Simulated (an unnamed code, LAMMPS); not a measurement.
# A ladder of settings on glassy 58SiO2-12Al2O3-15Na2O-15K2O (mol %) (84 atoms), part 2 of 4

Aim: see how far forces, energy, pressure and gap of glassy 58SiO2-12Al2O3-15Na2O-15K2O (mol %) (84 atoms) move when the settings change, and what each change costs. A setting counts as converged where the r.m.s. difference of forces stays under 1 % of the r.m.s. force.

unnamed code; Kohn-Sham DFT, PBE, PAW (set soft_2), plane waves.

The cell: 15 Si, 6 Al, 8 Na, 8 K and 47 O. The quench rate of 30 K/ps is many orders above laboratory rates. The network of bonds at the start is that of the classical potential that made the cell. Only the Γ point is sampled in the main run, in a cell whose shortest periodic width is 11 Å.

So far. Step 3 (Plane-wave single point): The r.m.s. force component of 1.2 eV/Å and the pressure of 6.3 GPa set the scale for the differences below.

## 4. Functional HSE06

HSE06 mixes in a quarter of exact exchange at short range, which counters self-interaction, at a higher cost.

This step: Kohn-Sham DFT, HSE06, PAW (set soft_2), plane waves (unnamed code).

Contents of input.yaml:

```yaml
crystal:
  lattice:
    - [10.59257, 0.0, 0.0]
    - [0.0, 10.59257, 0.0]
    - [0.0, 0.0, 10.59257]
  atoms:
    [... the 84 atom lines of step 3 ...]
kpoints:
  mp_grid: { grid: [1, 1, 1] }
hamiltonian:
  xc: hse06
scf:
  occupations: { method: fixed }
output:
  forces: true
  stress: true
  populations: true
  dos:
    method: { smearing: { sigma: 0.15 } }
    de: 0.1
    projected: { site_lists: { Al: [Al], K: [K], Na: [Na], O: [O], Si: [Si] } }
  eigenvalues: true
```

Started as:

```bash
$ dft run input.yaml --threads 4 --pin off --max-ram 8192MiB --backend cpu --events-out ev --progress --plain --runs-dir out
```

Numbers of over 12 decimals in the logs are rounded to 6 here.

What it wrote:

```text
Warning: output.stress: scf.convergence.dr2_threshold = 1e-7 eV (the SCF's general default) is looser than the 1.6e-9 eV advised for a printed stress (1e-10 eV for each atom of the cell: 84, of which 16 are counted). What an SCF threshold leaves in a stress goes as its square root, and in the free energy as the threshold itself, and one threshold admits the most on a small cell: [...]
Warning: output.stress: scf.exx.energy_threshold = 1e-6 eV is looser than the 1.6e-7 eV advised for a stress under a hybrid functional (1e-8 eV for each atom of the cell: 84, of which 16 are counted). Every SCF of the exchange loop can meet its threshold on dr2 while the loop round them stops early: [...]
exact exchange: scf.exx.singularity resolves to wigner_seitz, which cuts the screened interaction at the faces of the exchange supercell's Wigner-Seitz cell, so that each pair interacts once, at the shortest of its separations (the periodic images that this leaves out come, [...]
[...]
davidson cushion auto → on  (no smearing: the cushion is to keep the highest requested band from converging to the state above it; pin scf.eigensolver.cushion to override)
Crystal: 84 atoms, lattice volume = 1188.513 Å³
Basis set: ecut = 420 eV, 23127 PW (Γ), exchange–correlation on 144×144×144 points (8 copies of the dense FFT grid, shifted against one another)
Bands: 336, of which v1, the nominal top of the filled ones, is band 252 counted from 1 (251 counted from 0)
Symmetry: 1 space group operations
[...]
k-points: 1
[...]
SCF iter   1: F=—  HF=-63712.015720 eV  |F-HF|=—  |Δ(HF+E_count)|=         —  Δρ=2.11e-3  dr2=1.11e-1  ethr=1.77e-3  ⟨swp⟩=12.0  Hψ=1949  notcnv=0
[...]
iter 5 solved again at ethr=1.50e-8 eV; its pass at ethr=2.13e-7 eV (dr2=7.54e-5 eV) is discarded
SCF iter   5: F=-63712.029351 eV  HF=-63712.029281 eV  |F-HF|=6.98e-5  |Δ(HF+E_count)|=   3.96e-4  Δρ=1.03e-4  dr2=7.60e-5  ethr=1.50e-8  ⟨swp⟩=4.0  Hψ=1702  notcnv=0
SCF 1 stopped early in 5 iterations: F = -63712.029351 eV  dr2 = 7.60e-5
[...]
Exchange kernel: α = 0.2500, screened, ω = 0.2079 Å⁻¹, Wigner–Seitz truncation, v(0) = 932.3690 eV·Å³, q-mesh 1×1×1, nearest image of the exchange supercell L = 10.59 Å, pair-density grid 54×54×54, without the augmentation charges, whose exchange is taken in its separable form (sized by the pseudopotential files, [...]
Frozen-core exchange: fock
SCF iter   1: F=—  HF=-63725.872043 eV  |F-HF|=—  |Δ(HF+E_count)|=         —  Δρ=6.61e-3  dr2=4.55e-1  ethr=1.51e-7  ⟨swp⟩=11.0  Hψ=2229  notcnv=0
[...]
SCF iter   6: F=—  HF=-63725.841992 eV  |F-HF|=—  |Δ(HF+E_count)|=   3.01e-4  Δρ=1.53e-4  dr2=2.91e-4  ethr=1.51e-7  ⟨swp⟩=4.0  Hψ=990  notcnv=0
SCF iter   7: F=-63725.841910 eV  HF=-63725.841917 eV  |F-HF|=7.02e-6  |Δ(HF+E_count)|=   7.46e-5  Δρ=2.53e-5  dr2=6.47e-6  ethr=5.03e-8  ⟨swp⟩=3.0  Hψ=856  notcnv=0
SCF 2 stopped early in 7 iterations: F = -63725.841910 eV  dr2 = 6.47e-6
  Residual-converged pass: ⟨swp⟩=4.0  Hψ=1034  notcnv=0  max |occ|·‖R‖ = 5.1e-6 eV (tolerance 6.7e-6 eV)  dr2=6.43e-6  dr2_onsite=3.41e-7  max |Δocc| = 0.0e0
[...]
hybrid outer 1: dexx = +1.557e-1 eV, tail = 1.70e-4 eV
[...]
Frozen-core exchange: fock
SCF iter   1: F=—  HF=-63725.839752 eV  |F-HF|=—  |Δ(HF+E_count)|=         —  Δρ=3.35e-5  dr2=5.99e-6  ethr=1.68e-7  ⟨swp⟩=7.0  Hψ=964  notcnv=0
[...]
SCF iter   4: F=-63725.839752 eV  HF=-63725.839752 eV  |F-HF|=2.87e-9  |Δ(HF+E_count)|=   3.23e-8  Δρ=1.37e-6  dr2=6.40e-9  ethr=5.96e-11  ⟨swp⟩=3.0  Hψ=876  notcnv=0
SCF 3 converged in 4 iterations: F = -63725.839752 eV  dr2 = 6.40e-9
[...]
hybrid outer 2: dexx = +1.991e-6 eV, tail = 4.03e-8 eV, Δε = 2.14e-3 eV (about 3.50e-5 eV left of the loop's levels), ΔF = 3.04e-3 eV/Å (tail 2.13e-4)
hybrid SCF converged: 2 outer / 11 inner (+5 warm-up), last move |dexx| = 1.99e-6 eV, tail = 4.03e-8 eV
Stability not checked: this state was not tested for a lower state beside it, because the functional holds exact exchange (a hybrid, or Hartree-Fock), whose exchange loop this test does not read (fock_operator; see scf.lower_state_search)
Free energy (F): -63725.839753 eV
Frozen-core exchange: fock
[...]
Internal energy: -63725.839753 eV  (E = F + TS)
E sigma→0 (E₀):  -63725.839753 eV
Fermi energy:    2.885900 eV
[...]
Σ components = -63725.839753   (vs F -63725.839753, Δ=7.28e-12)
--- Forces (eV/Å), atoms counted from 1 ---
  atom   1  Si    -1.83805873     1.13218309    -0.13137306
  atom   2  Si    -0.30968691     0.09086680     0.97088967
  atom   3  Si    -1.76726711    -0.69717920    -0.55968586
  atom   4  Si    -1.85684567    -2.40179232     1.73883393
[...]
atom  84  O     -0.90456602    -1.55653315    -1.09599421
  max |Σ_I F_I| component: 3.32e-4 eV/Å
--- Stress (GPa, compression-positive) ---
        2.949448      -0.844854       0.818713
       -0.844848       3.649634      -1.220685
        0.818713      -1.220686       1.046797
  P = ⅓ Tr σ = 2.5486 GPa (25.486 kbar)
--- Band table (eV) ---
[...]
--- Löwdin populations: 84 sites ---
  site symbol       q [e]
     0     Si      2.2464
     1     Si      2.2974
     2     Si      2.2554
[...]
83      O      6.8716
  spilling = 0.009824 (of n_electrons = 504.000000)
```

Wall time 4.4 min (4 threads of Arm Neoverse V1, shared host); peak memory 3.4 GiB; 17 min of CPU time.

The program notes that the exchange threshold is loose for the stress and the SCF threshold is loose for the stress.

Forces differ from the reference by 174 meV/Å r.m.s., 14 % of their size; the pressure by -3.8 GPa and the gap by +1.5 eV. It took 4.4 min and 16 cycles; the reference's time can't be set against it, since the two runs asked for unlike analyses.

Numbers from this run:

* free energy: -63725.8398 eV
* free energy per atom: -758.6409 eV/atom
* SCF cycles: 16
* pressure: 2.549 GPa
* r.m.s. force component: 1.167 eV/Å
* longest force: 4.734 eV/Å
* Fermi energy: 2.886 eV
* gap (highest filled to lowest empty level): 4.082 eV
* spilling of the projection: 0.009824

Length of the force by element and coordination:

```
element  coordination  atoms  mean length of the force (eV/Å)  spread  least   most
     Al           all      6                             2.14   0.634   1.11   2.77
      K           all      8                            0.727   0.279  0.195   1.22
      K             4      2                            0.620  8.0e-4  0.619  0.620
      K             5      1                            0.917       0  0.917  0.917
      K             6      4                            0.866   0.225  0.612   1.22
      K             7      1                            0.195       0  0.195  0.195
     Na           all      8                            0.878   0.312  0.495   1.44
     Na             4      2                             1.12   0.321  0.803   1.44
     Na             5      3                            0.672  0.0433  0.639  0.734
     Na             6      2                             1.13   0.151  0.982   1.28
     Na             7      1                            0.495       0  0.495  0.495
      O           all     47                             1.64   0.906  0.243   4.09
      O             2      7                             2.02    1.27  0.670   4.09
      O             3     15                             1.24   0.568  0.243   2.29
      O             4     16                             1.86   0.778  0.906   3.74
      O             5      7                             1.45    1.02  0.455   3.67
      O             6      2                             2.12   0.527   1.59   2.65
     Si           all     15                             2.83    1.05   1.02   4.73
```

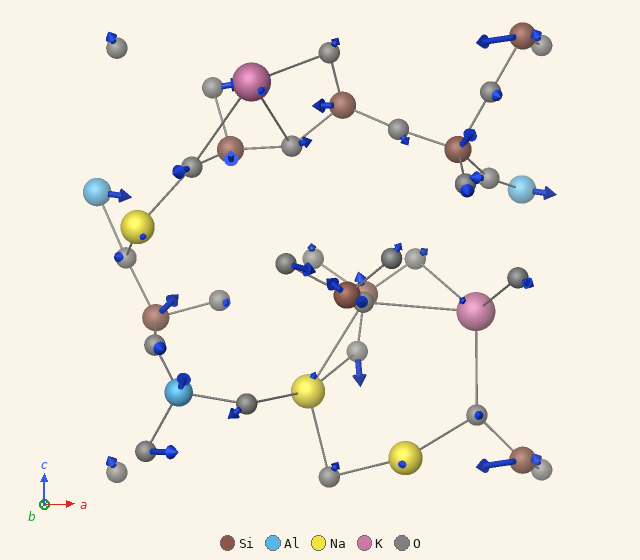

Forces as arrows; the longest in the cell is 4.73 eV/Å. Drawn is a slice 4 Å thick, seen along the normal of the ac plane. Bonds to atoms that aren't drawn are left out.

Löwdin charges by element and coordination (they lack the spilled electrons, 0.059 e an atom on average):

```
element  coordination  atoms  mean charge (e)  spread   least    most
     Al           all      6             1.34  0.0445    1.26    1.40
      K           all      8            0.897  0.0119   0.882   0.923
      K             4      2            0.888  0.0066   0.882   0.895
      K             5      1            0.888       0   0.888   0.888
      K             6      4            0.902  0.0132   0.891   0.923
      K             7      1            0.901       0   0.901   0.901
     Na           all      8            0.828  0.0092   0.816   0.844
     Na             4      2            0.819   0.003   0.816   0.822
     Na             5      3            0.833  0.0109   0.818   0.844
     Na             6      2            0.827  0.0051   0.822   0.832
     Na             7      1            0.832       0   0.832   0.832
      O           all     47           -0.918  0.0732   -1.14  -0.819
      O             2      7           -0.859  0.0368  -0.925  -0.819
      O             3     15           -0.873  0.0324  -0.921  -0.829
      O             4     16           -0.948  0.0636   -1.04  -0.867
      O             5      7           -0.957  0.0558   -1.05  -0.902
      O             6      2            -1.08  0.0563   -1.14   -1.02
     Si           all     15             1.75  0.0358    1.68    1.81
```

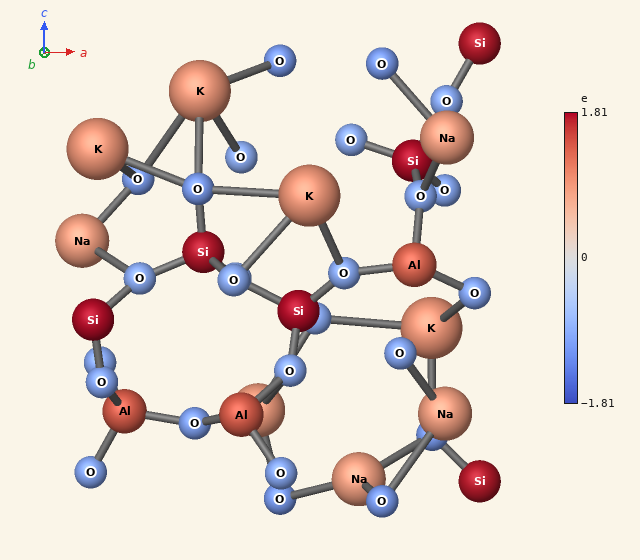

Atoms coloured by Löwdin charge. Drawn is a slice 5 Å thick, seen along the normal of the ac plane.

States in the cell by windows of 1 eV, zero at the Fermi level; the larger projections on atomic orbitals stand beside the total:

```
from (eV)  to (eV)  total   O p  Si p   K p
      -14      -13   17.1   0.2   0.0  16.7
      -13      -12   29.8   0.3   0.1  29.2
      -12      -11    0.0   0.0   0.0   0.0
      -11      -10    0.3   0.2   0.0   0.0
      -10       -9    7.2   4.9   0.4   0.0
       -9       -8    8.0   5.6   0.5   0.0
       -8       -7   14.0  10.3   1.3   0.0
       -7       -6   18.3  14.2   2.4   0.0
       -6       -5   20.4  16.1   2.4   0.0
       -5       -4   35.0  29.3   2.3   0.1
       -4       -3   45.2  39.9   1.9   0.1
       -3       -2   52.6  48.9   1.0   0.1
       -2       -1   47.1  44.6   0.7   0.1
       -1        0   31.1  29.8   0.4   0.0
        0        1    2.8   2.6   0.0   0.0
        1        3    0.0   0.0   0.0   0.0
        3        4    0.4   0.0   0.0   0.0
        4        5    1.6   0.1   0.0   0.0
```

With fixed occupations the program's Fermi level is the highest filled level; weight inside the gap is the broadening of levels at its edges.

Between -26 and -14 eV lie 143 more states.

The stored curve holds about 472 of the 504 electrons; the rest, give or take the few that broadening carries across the Fermi level, lie in deeper levels below its range.

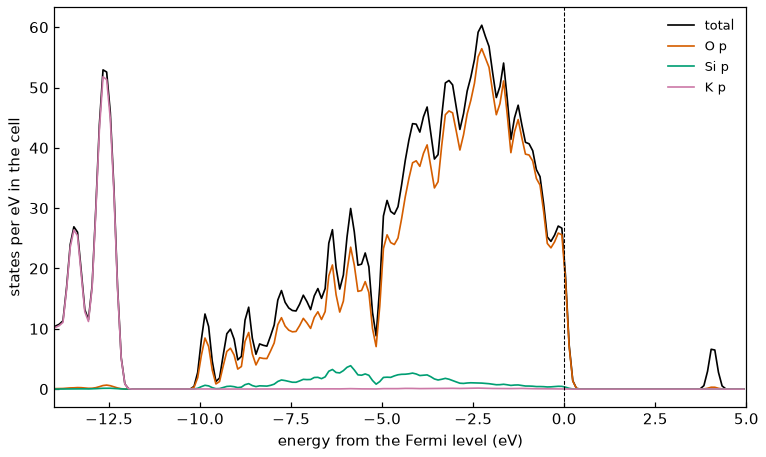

Total and projected density of states, with the broadening of the input.

The levels nearest the highest filled one (over half full), pooled over k-points and spins:

```
level less the highest filled one (eV)  occupation
                                -0.330           2
                                -0.250           2
                                -0.164           2
                               -0.0964           2
                               -0.0149           2
                                     0           2
                                  4.08           0
                                  5.53           0
                                  5.80           0
                                  6.40           0
                                  6.66           0
                                  6.80           0
```

## 5. Cutoff 500 eV

The basis is enlarged, to see how much basis error the reference still holds. It goes from 420 to 500 eV.

This step: Kohn-Sham DFT, PBE, PAW (set soft_2), plane waves (unnamed code).

input.yaml, the sections that differ from step 4:

```yaml
hamiltonian:
  xc: pbe
output:
  forces: true
  stress: true
  populations: true
  dos:
    method: { smearing: { sigma: 0.08 } }
    de: 0.1
    projected: { site_lists: { Al: [Al], K: [K], Na: [Na], O: [O], Si: [Si] } }
  eigenvalues: true
basis:
  ecutwfc: "500 eV"
# crystal, kpoints, scf: as in step 4
```

What it wrote:

```text
[...]
Crystal: 84 atoms, lattice volume = 1188.513 Å³
Basis set: ecut = 500 eV, 30095 PW (Γ), exchange–correlation on 160×160×160 points (8 copies of the dense FFT grid, shifted against one another)
Bands: 336, of which v1, the nominal top of the filled ones, is band 252 counted from 1 (251 counted from 0)
Symmetry: 1 space group operations
[...]
k-points: 1
[...]
SCF iter   1: F=—  HF=-63712.353958 eV  |F-HF|=—  |Δ(HF+E_count)|=         —  Δρ=2.21e-3  dr2=1.11e-1  ethr=1.77e-3  ⟨swp⟩=4.0  Hψ=1247  notcnv=0  defer=81
[...]
SCF iter   9: F=—  HF=-63712.334750 eV  |F-HF|=—  |Δ(HF+E_count)|=   7.37e-7  Δρ=3.35e-6  dr2=1.40e-7  ethr=3.21e-10  ⟨swp⟩=2.0  Hψ=440  notcnv=0  defer=81
SCF iter  10: F=-63712.334750 eV  HF=-63712.334750 eV  |F-HF|=1.00e-8  |Δ(HF+E_count)|=   1.76e-7  Δρ=1.56e-6  dr2=2.56e-8  ethr=1.98e-11  ⟨swp⟩=18.0  Hψ=2215  notcnv=0
SCF 1 converged in 10 iterations: F = -63712.334750 eV  dr2 = 2.56e-8
[...]
SCF converged after 10 iterations
Free energy (F): -63712.334750 eV
[...]
Internal energy: -63712.334750 eV  (E = F + TS)
E sigma→0 (E₀):  -63712.334750 eV
Fermi energy:    4.095226 eV
[...]
Σ components = -63712.334750   (vs F -63712.334750, Δ=0.00e0)
--- Forces (eV/Å), atoms counted from 1 ---
  atom   1  Si    -1.72497098     1.24522278    -0.17140063
  atom   2  Si    -0.16858172     0.13799887     1.09510066
  atom   3  Si    -1.72683120    -0.60210948    -0.56944563
  atom   4  Si    -1.86039320    -2.28872263     1.64647426
[...]
atom  84  O     -0.68665924    -1.61398773    -1.15051376
  max |Σ_I F_I| component: 3.49e-5 eV/Å
--- Stress (GPa, compression-positive) ---
        6.685487      -0.809445       0.749501
       -0.809439       7.427762      -1.230691
        0.749500      -1.230693       4.946126
  P = ⅓ Tr σ = 6.3531 GPa (63.531 kbar)
--- Band table (eV) ---
[...]
--- Löwdin populations: 84 sites ---
  site symbol       q [e]
     0     Si      2.3121
     1     Si      2.3661
     2     Si      2.3185
[...]
83      O      6.8381
  spilling = 0.009831 (of n_electrons = 504.000000)
```

Run time: 23 s. Hardware: 4 threads; peak memory 1.8 GiB.

Forces differ from the reference by 0.54 meV/Å r.m.s., 0.044 % of their size, well within a tolerance of 1 %; the energy by -3.0 meV/atom.

## 6. Cutoff 200 eV

A lower cutoff means fewer plane waves; the question is what that does to the forces. It goes from 420 to 200 eV.

input.yaml: that of step 5 with these lines changed.

```diff
@@ -18,3 +18,3 @@
   dos:
-    method: { smearing: { sigma: 0.08 } }
+    method: { smearing: { sigma: 0.1 } }
     de: 0.1
@@ -23,2 +23,2 @@
 basis:
-  ecutwfc: "500 eV"
+  ecutwfc: "200 eV"
```

What it wrote:

```text
Warning: basis.ecutwfc = 200 eV is below the records' recommended 420 eV, and the density's cutoff is lower with it unless basis.ecutrho_ratio is high enough to keep the records' density cutoff: compare with a run at a higher cutoff
[...]
Crystal: 84 atoms, lattice volume = 1188.513 Å³
Basis set: ecut = 200 eV, 7689 PW (Γ), exchange–correlation on 100×100×100 points (8 copies of the dense FFT grid, shifted against one another)
Bands: 336, of which v1, the nominal top of the filled ones, is band 252 counted from 1 (251 counted from 0)
Symmetry: 1 space group operations
[...]
k-points: 1
[...]
SCF iter   1: F=—  HF=-63397.199267 eV  |F-HF|=—  |Δ(HF+E_count)|=         —  Δρ=1.23e-1  dr2=7.15e1  ethr=1.77e-3  ⟨swp⟩=5.0  Hψ=1201  notcnv=0  defer=82
[...]
SCF iter  11: F=-63372.621218 eV  HF=-63372.621218 eV  |F-HF|=1.67e-8  |Δ(HF+E_count)|=   2.30e-8  Δρ=1.76e-6  dr2=3.98e-8  ethr=1.98e-11  ⟨swp⟩=17.0  Hψ=2126  notcnv=0
SCF 1 converged in 11 iterations: F = -63372.621218 eV  dr2 = 3.98e-8
[...]
SCF converged after 11 iterations
Free energy (F): -63372.621218 eV
[...]
Internal energy: -63372.621218 eV  (E = F + TS)
E sigma→0 (E₀):  -63372.621218 eV
Fermi energy:    4.207432 eV
[...]
--- Forces (eV/Å), atoms counted from 1 ---
  atom   1  Si    -1.48054408     0.91763128    -0.00048711
  atom   2  Si    -0.66341362     0.00981143     0.48378015
  atom   3  Si    -1.43791523    -0.43377194    -0.27643146
  atom   4  Si    -1.27417560    -2.31010411     1.32354552
  atom   5  Si    -0.22702232    -1.77300256    -2.77707837
  atom   6  Si    -2.76657496     0.47430387    -1.65912999
  atom   7  Si     1.40021794     0.88456097    -0.49190491
  atom   8  Si     1.32510536     1.76539888     0.85021324
  atom   9  Si    -0.38291418    -0.04198101     0.74850038
  atom  10  Si    -0.70192192     1.25154916     0.78311115
  atom  11  Si     1.61960560     0.47783156     2.05609516
  atom  12  Si     0.99565252     2.19342040     0.71691709
  atom  13  Si    -2.78249837     2.76672304    -0.39435937
  atom  14  Si    -0.00676801     1.57247723    -1.13743909
[...]
atom  83  O      0.46816301    -1.23414671     1.09354753
  atom  84  O     -0.02917757    -1.06144729    -0.71171395
  max |Σ_I F_I| component: 3.64e-3 eV/Å
--- Stress (GPa, compression-positive) ---
        9.224272      -0.410317       0.532320
       -0.410311       9.870860      -0.888199
        0.532319      -0.888203       7.826634
  P = ⅓ Tr σ = 8.9739 GPa (89.739 kbar)
--- Band table (eV) ---
[...]
--- Löwdin populations: 84 sites ---
  site symbol       q [e]
     0     Si      2.2367
     1     Si      2.2913
     2     Si      2.2397
[...]
83      O      6.8954
  spilling = 0.007979 (of n_electrons = 504.000000)
```

Elapsed: 8.7 s, on 4 threads; peak memory 0.68 GiB; 32 s of CPU time.

The program notes that the cutoff lies under the one recommended for these potentials.

Forces differ from the reference by 320 meV/Å r.m.s., 26 % of their size, far over a tolerance of 1 %; the energy by +4041 meV/atom, the pressure by +2.6 GPa and the gap by -0.20 eV. The setting is coarser than the default on purpose.

[end of part 2 of 4]

[Logs are printed without paths, hosts, clocks, repeated set-up lines and the standing remarks that a program may print on its own settings, such as how far it seeks lower states.]

[Hosts, paths, dates, database ids (printed as entryN), source tags and the programs' standing remarks are cut or masked in the printed files.]
